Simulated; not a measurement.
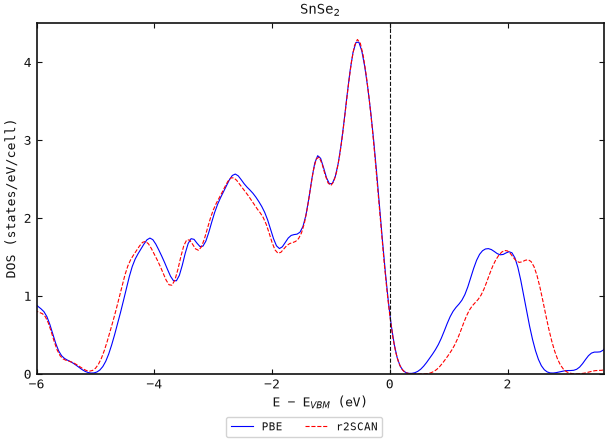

Total densities of states of SnSe$_{2}$, space group P-1, 3 atoms in the cell, 1T (CdI2) bulk type, shear (xy) strain +2.0%, by two methods on the same cell. The curves are built from the levels of the k mesh with Gaussians 0.3 eV wide, which also blur the band edges. Each is counted from its own valence-band top.

### What changes from one method to the other?

PBE gives a gap of 0.65 eV and r2SCAN gives a gap of 0.92 eV.

Settings. PBE: DFT, PBE, plane waves, PAW, no spin polarisation, 12×12×4 k mesh, 420 eV cutoff. r2SCAN: DFT, r2SCAN, plane waves, PAW, no spin polarisation, 12×12×4 k mesh, 500 eV cutoff.

Wall times with 3 atoms in the input: PBE single point, 8.6 s; r2SCAN single point, 20 s. They ran on 4 threads (processor not recorded). This isn't a like-for-like benchmark. The program was a development build.
